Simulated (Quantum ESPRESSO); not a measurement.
# Ta (Im-3m): from the cell to the phonon bands, part 2 of 3

How does Ta (Im-3m) vibrate, and is this structure a minimum?

Quantum ESPRESSO 7.5; DFT LDA, scalar-relativistic, plane waves, PseudoDojo norm-conserving pseudopotentials.

So far. Step 2 (A probe with smearing): No gap opens on this mesh, so smearing is kept; the start stands at -12 GPa. Step 4 (Self-consistent run for the response): The cell stands at -0.01 GPa, close enough for phonons. The relaxed cell has a = 3.245 Å (conventional setting).

### Step 5. Phonons on a q mesh

Linear response treats each wavevector in the unit cell, with no supercell; the 4×4×4 mesh fixes the range of the force constants to be had.

File ph.in:

```
phonons
 &inputph
    prefix='x',
    outdir='./tmp',
    fildyn='x.dyn',
    tr2_ph=1.0d-18,
    alpha_mix(1)=0.4,
    nmix_ph=8,
    ldisp=.true.,
    nq1=4,
    nq2=4,
    nq3=4,
 /
```

Command:

```sh
OMP_NUM_THREADS=1 mpirun -n 4 ph.x -nk 4 -in ph.in > ph.out
```

Output:

```text
[banners, grids, parts of the stress and lines that vanish by symmetry left out]
[banner, memory and clock lines left out]
Program PHONON v.7.5

     ./tmp/x.save/

     IMPORTANT: XC functional enforced from input :
     Exchange-correlation= PW
                           (   1   4   0   0   0   0   0)
     Any further DFT definition will be discarded
     Please, verify this is what you really want

     G-vector sticks info

     Reading collected, re-writing distributed wavefunctions in ./tmp/

     Dynamical matrices for ( 4, 4, 4)  uniform grid of q-points
     (   8 q-points):
       N         xq(1)         xq(2)         xq(3)
       1   0.000000000   0.000000000   0.000000000
       2   0.000000000  -0.216506351   0.216506351
       3   0.000000000   0.433012702  -0.433012702
       4  -0.216506351   0.649519053  -0.433012702
[...]
Number and degeneracy of irreps per q-point
       N         xq(1)         xq(2)         xq(3)   N irreps
       1   0.000000000   0.000000000   0.000000000       1
        3
       2   0.000000000  -0.216506351   0.216506351       3
     No degeneracy
       3   0.000000000   0.433012702  -0.433012702       3
     No degeneracy
       4  -0.216506351   0.649519053  -0.433012702       3
     No degeneracy
       5   0.000000000   0.000000000   0.433012702       2
        1   2
       6   0.000000000   0.649519053  -0.216506351       3
     No degeneracy
       7   0.433012702  -0.433012702   0.433012702       1
        3
       8   0.000000000   0.000000000  -0.866025404       1
        3

     Calculation of q =    0.0000000   0.0000000   0.0000000

     phonons

     bravais-lattice index     =            0
     lattice parameter (alat)  =       5.3106  a.u.
     unit-cell volume          =     115.2956 (a.u.)^3
     number of atoms/cell      =            1
     number of atomic types    =            1
     kinetic-energy cut-off    =      64.0000  Ry
     charge density cut-off    =     256.0000  Ry
     convergence threshold     =      1.0E-18
     beta                      =       0.4000
     number of iterations used =            8
     Exchange-correlation= PW
                           (   1   4   0   0   0   0   0)

     celldm(1)=    5.31062  celldm(2)=    0.00000  celldm(3)=    0.00000
     celldm(4)=    0.00000  celldm(5)=    0.00000  celldm(6)=    0.00000

     crystal axes: (cart. coord. in units of alat)
               a(1) = (  0.5774  0.5774  0.5774 )
               a(2) = ( -0.5774  0.5774  0.5774 )
               a(3) = ( -0.5774 -0.5774  0.5774 )

     reciprocal axes: (cart. coord. in units 2 pi/alat)
               b(1) = (  0.8660 -0.0000  0.8660 )
               b(2) = ( -0.8660  0.8660 -0.0000 )
               b(3) = (  0.0000 -0.8660  0.8660 )

     Atoms inside the unit cell:

     Cartesian axes

     site n.  atom      mass           positions (alat units)
        1  Ta    180.9479   tau(    1) = (    0.00000    0.00000    0.00000  )

     Computing dynamical matrix for
                    q = (   0.0000000   0.0000000   0.0000000 )

     49 Sym.Ops. (with q -> -q+G )

     G cutoff =  182.8816  (   7935 G-vectors)     FFT grid: ( 27, 27, 27)

     number of k points=   145  Marzari-Vanderbilt smearing, width (Ry)=  0.0200

     PseudoPot. # 1 for Ta read from file:
     ./pseudo/Ta.upf
     Pseudo is Norm-conserving + core correction, Zval = 13.0

     Mode symmetry, O_h (m-3m)  point group:

     Atomic displacements:
     There are    1 irreducible representations

     Representation     1      3 modes -  To be done

     Alpha used in Ewald sum =   2.6000

     Representation #   1 modes #   1   2   3

     Self-consistent Calculation
      iter #   1   av.it.:   7.1
      thresh= 1.000E-02 alpha_mix =  0.400 |ddv_scf|^2 =  4.047E-06
      iter #   2   av.it.:   9.9
      thresh= 2.012E-04 alpha_mix =  0.400 |ddv_scf|^2 =  4.956E-07
      iter #   3   av.it.:  10.4
      thresh= 7.040E-05 alpha_mix =  0.400 |ddv_scf|^2 =  4.610E-09
      iter #   4   av.it.:  11.1
      thresh= 6.790E-06 alpha_mix =  0.400 |ddv_scf|^2 =  8.716E-12
[...]
End of self-consistent calculation

     Convergence has been achieved

     Number of q in the star =    1
     List of q in the star:
[...]
Diagonalizing the dynamical matrix

     q = (    0.000000000   0.000000000   0.000000000 )

 **************************************************************************
     freq (    1) =       0.015871 [THz] =       0.529386 [cm-1]
     freq (    2) =       0.015871 [THz] =       0.529386 [cm-1]
     freq (    3) =       0.015871 [THz] =       0.529386 [cm-1]
 **************************************************************************

     Mode symmetry, O_h (m-3m)  point group:

     freq (   1-   3) =          0.5  [cm-1]   --> T_1u G_15  G_4- I

     Calculation of q =    0.0000000  -0.2165064   0.2165064
     [... set-up and bands at k+q left out ...]

     Mode symmetry, C_2v (mm2)  point group:

     Atomic displacements:
     There are    3 irreducible representations

     Representation     1      1 modes -  To be done

     Representation     2      1 modes -  To be done

     Representation     3      1 modes -  To be done

     Message from routine init_vloc:
     Interpolation table for Vloc re-allocated

     Alpha used in Ewald sum =   2.6000

     Representation #   1 mode #   1

     Self-consistent Calculation

[...]
[... iterations left out ...]
[...]
End of self-consistent calculation

     Convergence has been achieved

     Representation #   2 mode #   2

     Self-consistent Calculation

[...]
[... iterations left out ...]
[...]
End of self-consistent calculation

     Convergence has been achieved

     Representation #   3 mode #   3

     Self-consistent Calculation

[...]
[... iterations left out ...]
[...]
End of self-consistent calculation

     Convergence has been achieved

     Number of q in the star =   12
     List of q in the star:
[...]
Diagonalizing the dynamical matrix

     q = (    0.000000000  -0.216506351   0.216506351 )

 **************************************************************************
     freq (    1) =       1.912310 [THz] =      63.787787 [cm-1]
     freq (    2) =       2.200653 [THz] =      73.405871 [cm-1]
     freq (    3) =       3.415139 [THz] =     113.916762 [cm-1]
 **************************************************************************

     Mode symmetry, C_2v (mm2)  point group:

     freq (   1-   1) =         63.8  [cm-1]   --> B_1  D_3  S_3
     freq (   2-   2) =         73.4  [cm-1]   --> B_2  D_4  S_4
     freq (   3-   3) =        113.9  [cm-1]   --> A_1  D_1  S_1

     Calculation of q =    0.0000000   0.4330127  -0.4330127
     [... set-up and bands at k+q left out ...]

     Mode symmetry, D_2h (mmm)  point group:

     Atomic displacements:
     There are    3 irreducible representations

[...]
Alpha used in Ewald sum =   2.6000

     Representation #   1 mode #   1

[...]
[... iterations left out ...]
[...]
Convergence has been achieved

[...]
Convergence has been achieved

[...]
Convergence has been achieved

     Number of q in the star =    6
     List of q in the star:
[...]
Diagonalizing the dynamical matrix

     q = (    0.000000000   0.433012702  -0.433012702 )

[...]
freq (    1) =       2.779998 [THz] =      92.730745 [cm-1]
     freq (    2) =       4.224716 [THz] =     140.921355 [cm-1]
     freq (    3) =       4.264296 [THz] =     142.241590 [cm-1]
[...]
Mode symmetry, D_2h (mmm)  point group:

     freq (   1-   1) =         92.7  [cm-1]   --> B_2u
     freq (   2-   2) =        140.9  [cm-1]   --> B_3u
     freq (   3-   3) =        142.2  [cm-1]   --> B_1u

     Calculation of q =   -0.2165064   0.6495191  -0.4330127
     [... set-up and bands at k+q left out ...]

     Mode symmetry, C_s (m)     point group:

     Atomic displacements:
     There are    3 irreducible representations

[...]
Alpha used in Ewald sum =   2.6000

[...]
Convergence has been achieved

[...]
Convergence has been achieved

[...]
Convergence has been achieved

     Number of q in the star =   24
     List of q in the star:
[...]
Diagonalizing the dynamical matrix

     q = (   -0.216506351   0.649519053  -0.433012702 )

[...]
freq (    1) =       2.763305 [THz] =      92.173920 [cm-1]
     freq (    2) =       3.011512 [THz] =     100.453229 [cm-1]
     freq (    3) =       4.577251 [THz] =     152.680658 [cm-1]
[...]
Mode symmetry, C_s (m)     point group:

     freq (   1-   1) =         92.2  [cm-1]   --> A'
     freq (   2-   2) =        100.5  [cm-1]   --> A''
     freq (   3-   3) =        152.7  [cm-1]   --> A'

     Calculation of q =    0.0000000   0.0000000   0.4330127
     [... set-up and bands at k+q left out ...]

     Mode symmetry, C_4v (4mm)  point group:

     Atomic displacements:
     There are    2 irreducible representations

[...]
Alpha used in Ewald sum =   2.6000

[...]
Convergence has been achieved

     Representation #   2 modes #   2   3

[...]
Convergence has been achieved

     Number of q in the star =    6
     List of q in the star:
[...]
Diagonalizing the dynamical matrix

     q = (    0.000000000   0.000000000   0.433012702 )

[...]
freq (    1) =       3.037090 [THz] =     101.306431 [cm-1]
     freq (    2) =       3.037090 [THz] =     101.306431 [cm-1]
     freq (    3) =       4.420296 [THz] =     147.445219 [cm-1]
[...]
Mode symmetry, C_4v (4mm)  point group:

     freq (   1-   2) =        101.3  [cm-1]   --> E    G_5 D_5
     freq (   3-   3) =        147.4  [cm-1]   --> A_1  G_1 D_1

     Calculation of q =    0.0000000   0.6495191  -0.2165064
     [... set-up and bands at k+q left out ...]

     Mode symmetry, C_2v (mm2)  point group:

     Atomic displacements:
     There are    3 irreducible representations

[...]
Alpha used in Ewald sum =   2.6000

[...]
Convergence has been achieved

     Representation #   2 mode #   2

[...]
Convergence has been achieved

     Representation #   3 mode #   3

[...]
Convergence has been achieved

     Number of q in the star =   12
     List of q in the star:
[...]
Diagonalizing the dynamical matrix

     q = (    0.000000000   0.649519053  -0.216506351 )

[...]
freq (    1) =       3.139918 [THz] =     104.736376 [cm-1]
     freq (    2) =       4.315875 [THz] =     143.962107 [cm-1]
     freq (    3) =       4.682380 [THz] =     156.187384 [cm-1]
[...]
Mode symmetry, C_2v (mm2)  point group:

     freq (   1-   1) =        104.7  [cm-1]   --> A_1  D_1  S_1
     freq (   2-   2) =        144.0  [cm-1]   --> B_2  D_4  S_4
     freq (   3-   3) =        156.2  [cm-1]   --> B_1  D_3  S_3

     Calculation of q =    0.4330127  -0.4330127   0.4330127
     [... set-up and bands at k+q left out ...]

     Mode symmetry, T_d (-43m)  point group:

     Atomic displacements:
     There are    1 irreducible representations

     Representation     1      3 modes -  To be done

     Alpha used in Ewald sum =   2.6000

     Representation #   1 modes #   1   2   3

     Self-consistent Calculation

[...]
[... iterations left out ...]
[...]
End of self-consistent calculation

     Convergence has been achieved

     Number of q in the star =    2
     List of q in the star:
[...]
2   0.433012702  -0.433012702  -0.433012702

     Diagonalizing the dynamical matrix

     q = (    0.433012702  -0.433012702   0.433012702 )

[...]
freq (    1) =       3.736996 [THz] =     124.652763 [cm-1]
     freq (    2) =       3.736996 [THz] =     124.652763 [cm-1]
     freq (    3) =       3.736996 [THz] =     124.652763 [cm-1]
[...]
Mode symmetry, T_d (-43m)  point group:

     freq (   1-   3) =        124.7  [cm-1]   --> T_2  G_15 P_4

     Calculation of q =    0.0000000   0.0000000  -0.8660254
     [... set-up and bands at k+q left out ...]

     Mode symmetry, O_h (m-3m)  point group:

     Atomic displacements:
     There are    1 irreducible representations

     Representation     1      3 modes -  To be done

     Alpha used in Ewald sum =   2.6000

     Representation #   1 modes #   1   2   3

     Self-consistent Calculation

      iter #   1   av.it.:   7.7
      thresh= 1.000E-02 alpha_mix =  0.400 |ddv_scf|^2 =  2.866E-05

      [... iterations left out ...]
      iter #   9   av.it.:  10.9
      thresh= 8.768E-10 alpha_mix =  0.400 |ddv_scf|^2 =  5.922E-20

     End of self-consistent calculation

     Convergence has been achieved

     Number of q in the star =    1
     List of q in the star:
          1   0.000000000   0.000000000  -0.866025404

     Diagonalizing the dynamical matrix

     q = (    0.000000000   0.000000000  -0.866025404 )

 **************************************************************************
     freq (    1) =       5.007035 [THz] =     167.016714 [cm-1]
     freq (    2) =       5.007035 [THz] =     167.016714 [cm-1]
     freq (    3) =       5.007035 [THz] =     167.016714 [cm-1]
 **************************************************************************

     Mode symmetry, O_h (m-3m)  point group:

     freq (   1-   3) =        167.0  [cm-1]   --> T_1u G_15  G_4-


[key lines of the parts left out:]
the Fermi energy is    19.2166 ev
```

Run time: 41 min. Hardware: 4 MPI ranks of Arm Neoverse V1, shared host; 2.8 h of CPU time.

Read from the output:

```yaml
largest_acoustic_frequency_at_the_zone_centre_before_the_sum_rule: 0.53 cm⁻¹
lowest_mode_on_the_q_mesh_acoustic_ones_at_the_zone_centre_apart: 63.79 cm⁻¹
```

Frequencies (cm⁻¹) at each irreducible wavevector; negative means imaginary. Frequencies by wavevector:

```
  q (fractions)  star  mode 1  mode 2  mode 3
          0 0 0     1    0.53    0.53    0.53
       0 0 0.25    12   63.79   73.41   113.9
       0 0 -0.5     6   92.73   140.9   142.2
    0 0.25 -0.5    24   92.17   100.5   152.7
 0.25 0.25 0.25     6   101.3   101.3   147.4
 0.25 0.25 -0.5    12   104.7     144   156.2
0.25 -0.25 0.25     2   124.7   124.7   124.7
 -0.5 -0.5 -0.5     1     167     167     167
```

The acoustic modes at Γ come out as far as 0.5 cm⁻¹ from zero, where they should vanish, a small numerical error.

### Step 6. Force constants in real space

The dynamical matrices of the mesh are Fourier-transformed to force constants in real space.

File q2r.in:

```
 &input
    fildyn='x.dyn',
    zasr='simple',
    flfrc='x.fc',
 /
```

Command:

```sh
q2r.x < q2r.in > q2r.out
```

Output:

```text
[banners, grids, parts of the stress and lines that vanish by symmetry left out]
[banner, memory and clock lines left out]
Program Q2R v.7.5

  reading grid info from file x.dyn0

  reading force constants from file x.dyn1
  Dielectric Tensor not found
  nqs=            1
 q=   0.00000000  0.00000000  0.00000000
  reading force constants from file x.dyn2
  nqs=           12
 q=   0.00000000 -0.21650635  0.21650635
[...]
reading force constants from file x.dyn7
  nqs=            2
[...]
q=   0.43301270 -0.43301270 -0.43301270
  reading force constants from file x.dyn8
  nqs=            1
 q=   0.00000000  0.00000000 -0.86602540

      q-space grid ok, #points =   64

      fft-check success (sum of imaginary terms < 10^-12)
```

Run time: 0.45 s. Hardware: 1 thread.

### Step 7. Dispersion

From the force constants any wavevector is cheap; points of the mesh come back as solved, but for the sum rule and, in polar crystals, the LO-TO term at Γ; the rest is interpolation.

File matdyn.in:

```
 &input
    asr='simple',
    flfrc='x.fc',
    flfrq='x.freq',
    flvec='x.modes',
    q_in_band_form=.true.,
    q_in_cryst_coord=.true.,
 /
8
  0.0000000   0.0000000   0.0000000  12  ! GAMMA
  0.5000000   0.5000000  -0.5000000  12  ! H
  0.5000000  -0.0000000  -0.5000000  12  ! N
  0.0000000   0.0000000   0.0000000  12  ! GAMMA
  0.7500000   0.2500000  -0.2500000  12  ! P
  0.5000000   0.5000000  -0.5000000   1  ! H
  0.7500000   0.2500000  -0.2500000  12  ! P
  0.5000000  -0.0000000  -0.5000000   1  ! N
```

Command:

```sh
matdyn.x -in matdyn.in > matdyn.out
```

Output:

```text
[banner, memory and clock lines left out]
Program MATDYN v.7.5

 mass for atomic type   1 not given; uses mass from file x.fc
     Message from routine matdyn:
     Z* not found in file x.fc, TO-LO splitting at q=0 will be absent!
     Message from routine matdyn:
     Z* not found in file x.fc, TO-LO splitting at q=0 will be absent!

Note: The following floating-point exceptions are signalling: IEEE_UNDERFLOW_FLAG
```

Elapsed: 0.45 s, on 1 thread.

Read from the output:

| Item | Value |
| --- | --- |
| lowest frequency on the path | 0 cm⁻¹ |
| mean frequency | 113.2 cm⁻¹ |
| Debye temperature (second moment) | 219 K |
| logarithmic mean frequency | 106.8 cm⁻¹ |

Matdyn.x, sum rule simple. The phonon branches at the labelled points (cm⁻¹):

```csv
point,branch 1,branch 2,branch 3
Γ,0,0,0
H,167,167,167
N,93,141,142
Γ,0,0,0
P,125,125,125
H,167,167,167
jump to P,125,125,125
N,93,141,142
```

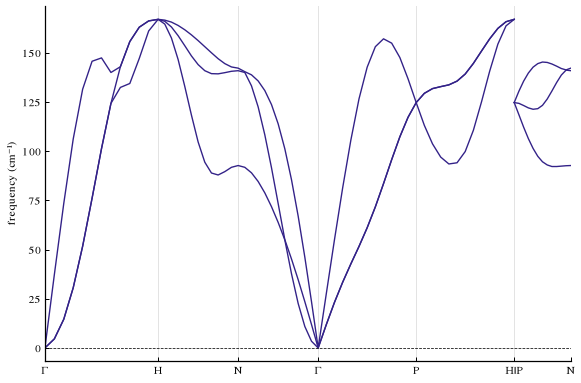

Phonon branches along the path.

Lowest modes at the softest wavevector of the mesh; phase exp(i q.(R + tau)). Modes at q = (0.000, 0.250, 0.250):

```
mode  frequency (cm⁻¹)
   1              63.8
   2              73.4
   3             113.9
```

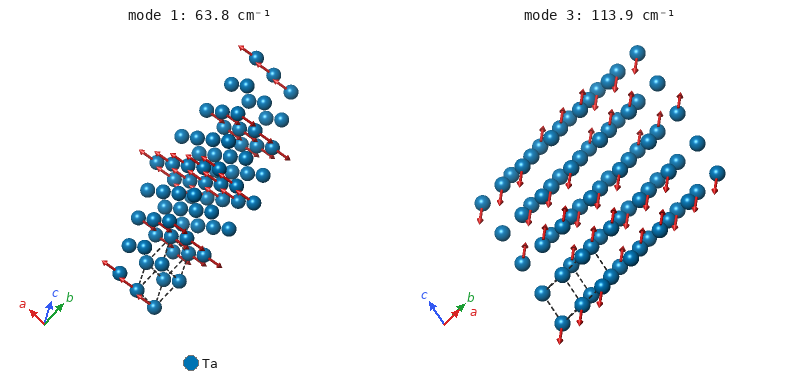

Displacement patterns of modes 1 and 3 at q = (0.000, 0.250, 0.250); arrows are exaggerated. 2×4×4 cells are drawn. The axes are those of the cell as run, not the conventional ones. Some periodic images of atoms are drawn too.

[end of part 2 of 3]

[Host names and launcher messages were left out of these logs when they were recorded.]

[Logs are printed without paths, hosts, clocks, repeated set-up lines and the standing remarks that a program may print on its own settings, such as how far it seeks lower states.]

[Hosts, paths, dates, database ids (printed as entryN), source tags and the programs' standing remarks are cut or masked in the printed files.]
